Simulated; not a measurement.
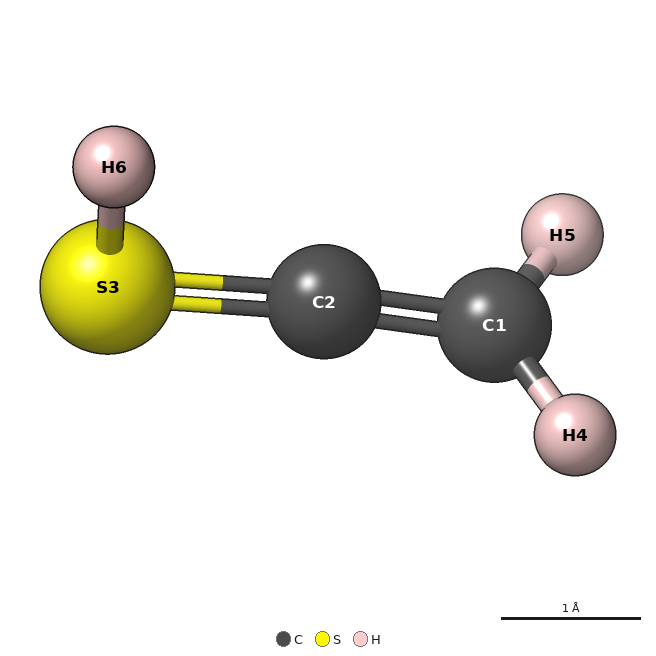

Charge +1, singlet. Computed geometry: PBE0-D4/def2-TZVP optimisation. No frequency run is at hand to confirm it as a minimum.

Give the bond lengths.

```tsv
bond	length (Å)	order
C1–C2	1.281	double
C1–H4	1.091	single
C1–H5	1.091	single
C2–S3	1.590	double
S3–H6	1.361	single
```

The PBE0-D4/def2-TZVP relaxation behind this (6 atoms in its input) took 14 s of wall time on 2 threads of Intel Xeon at 2.6 GHz. The host was shared, so the time is rough. The program was a development build.
